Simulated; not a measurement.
Input

```
crystal:
  periodic: [false, false, false]
  atoms:
    - symbol: C
      position_ang: [-0.609072, -0.450537, 0.653405]
    - symbol: F
      position_ang: [0.216817, -0.999839, -1.875682]
    - symbol: Si
      position_ang: [0.797342, -1.275533, -0.350185]
    - symbol: Zn
      position_ang: [2.623107, 0.769471, -0.131497]
    - symbol: H
      position_ang: [-0.961284, 0.496855, 0.212751]
    - symbol: H
      position_ang: [-1.468492, -1.148540, 0.645668]
    - symbol: H
      position_ang: [-0.331419, -0.281347, 1.707180]
basis:
  gaussian:
    orbitals: def2-TZVPD
magnetization:
  spin_polarized: false
  initial_magnetization: 0
hamiltonian:
  xc: pbe0
output: {forces: true, orbitals: {seedname: orbitals}}
```

Run with:

```sh
dft run input.yaml --threads 2 --pin off --max-ram 4350MiB --events-out events.jsonl --progress --plain --runs-dir runs
```

Geometry: B3LYP-D3(BJ)/def2-SVP.

Computed with an electronic-structure code, isolated molecule in a Gaussian basis; Kohn-Sham density functional theory, functional PBE0.

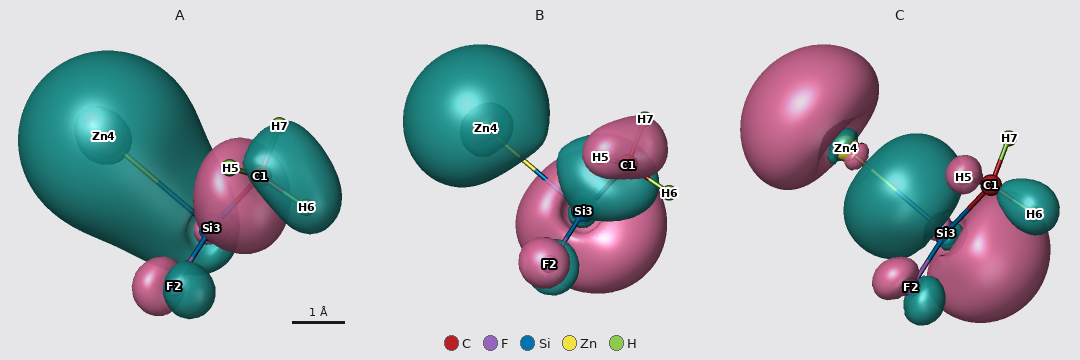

CH3FSiZn. Three frontier orbitals at ±0.08 Å⁻³ᐟ² (teal and pink are the two phases), in no order.

> Which picture is the HOMO−1, the HOMO and the LUMO?

A is the HOMO−1 (−7.74 eV). Its weight (Hirshfeld) is mainly on Zn4 (about 50 %), Si3 (about 25 %) and C1 (about 15 %). B is the HOMO (−5.93 eV). By Hirshfeld shares it lies mainly on Si3 (about 50 %), Zn4 (about 30 %) and C1 (about 10 %). C is the LUMO (−2.44 eV). Its weight (Hirshfeld) is mainly on Si3 (about 45 %) and Zn4 (about 40 %).

> What is the HOMO–LUMO gap?

3.49 eV between the orbital energies.

The run behind this (7 atoms in its input) needed 2.6 s (wall time) on 2 threads of AMD EPYC 9B45 (Zen 5). The host was shared with other jobs. The program was a development build.
